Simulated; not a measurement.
Input file:

```
crystal:
  periodic: [false, false, false]
  atoms:
    - { symbol: Zn, position_ang: [-0.866743, -1.25598, 0.416997] }
    - { symbol: H, position_ang: [0.167793, -1.14039, -0.704988] }
    - { symbol: O, position_ang: [-2.02626, -1.28313, 1.769362] }
    - { symbol: H, position_ang: [1.078481, 0.40331, -1.428843] }
    - { symbol: P, position_ang: [0.771012, 1.659074, -0.899018] }
    - { symbol: H, position_ang: [-2.446062, -2.120505, 1.985888] }
    - { symbol: H, position_ang: [1.878615, 2.347598, -1.466975] }
    - { symbol: H, position_ang: [1.443165, 1.389923, 0.327577] }
basis:
  gaussian: { orbitals: def2-mTZVP }
hamiltonian:
  xc: pbe0
relax:
  f_tol: 0.03
  max_steps: 50
output:
  orbitals: {}
```

Command:

```sh
dft run input.yaml --threads 2 --pin off --max-ram 3072MiB --backend cpu --events-out ev --progress --plain --runs-dir out
```

The fields are those of the relaxed geometry.

Method: RKS PBE0/def2-mTZVP.

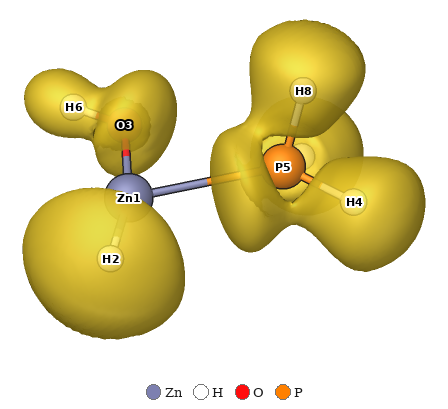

H₅OPZn. Isosurface of the ELF at 0.75 (yellow), seen at an oblique angle. Core shells and regions of very low density are left out.

Identify the bonds, lone pairs and shells in this picture.

Answer. The ELF exceeds this value in one region around a hydrogen nucleus, one joined region spread over several atoms (H, O), in which their bonds and any lone pairs are merged and one joined region spread over several atoms (H, P), in which their bonds and any lone pairs are merged.

Values along some short contacts:
Zn–O (1.82 Å): the ELF peaks at about 0.85 in the valence shell of O, 0.5 Å from its nucleus, and is about 0.20 at the midpoint. Zn–P (2.74 Å): the ELF peaks at about 1 in the valence shell of P, 1.0 Å from its nucleus, and drops to about 0.10 between the two atoms.

The PBE0/def2-mTZVP relaxation behind this (8 atoms in its input) needed 62 s of wall time on 2 threads of Arm Neoverse V2, with a peak memory of 0.2 GiB. The host was shared with other jobs. The program was a development build.
